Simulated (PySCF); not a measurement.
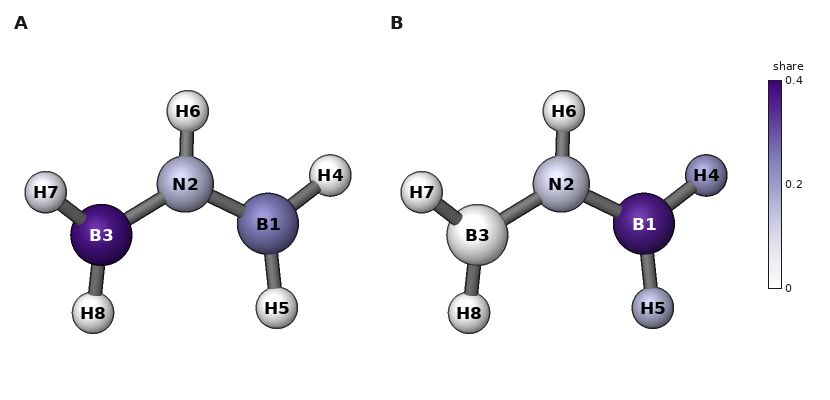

Each panel colours the atoms by their Löwdin share in one orbital (up to four of the largest shares; other atoms are shown as zero). Geometry: a frame of a GFN2-xTB molecular-dynamics simulation, not a minimum. Method: PBE0/def2-SVPD (PySCF 2.14.0).

> The panels show the HOMO, LUMO, in some order. Which is which?

A: LUMO, −1.45 eV; B3 0.38, B1 0.26, N2 0.16, H7 0.07
B: HOMO, −8.78 eV; B1 0.36, H4 0.21, H5 0.16, N2 0.12

Timing: the TDDFT PBE0/def2-SVPD run behind this (8 atoms in its input) needed 2.7 s (wall time) on one thread of Arm Neoverse V1, with a peak memory of 0.44 GiB. The host was shared with other jobs, which can slow a run.
